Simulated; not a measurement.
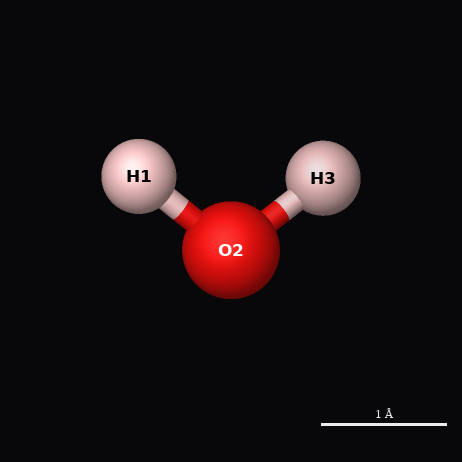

The view is orthographic, and the bar gives the scale. The geometry was computed by an optimisation with PBE0-D4/def2-TZVP.

Reconstruct the coordinates (Å) as seen: x to the right, y up, z towards the viewer, origin at the mean of the atomic positions.

```xyz
3
H2O
H   -0.74   0.20   0.18
O    0.00  -0.39   0.01
H    0.74   0.19  -0.20
```

The PBE0-D4/def2-TZVP relaxation behind this (3 atoms in its input) took 0.65 s on 4 threads of Intel Xeon Platinum 8375C. The host was shared, and the program was a development build.
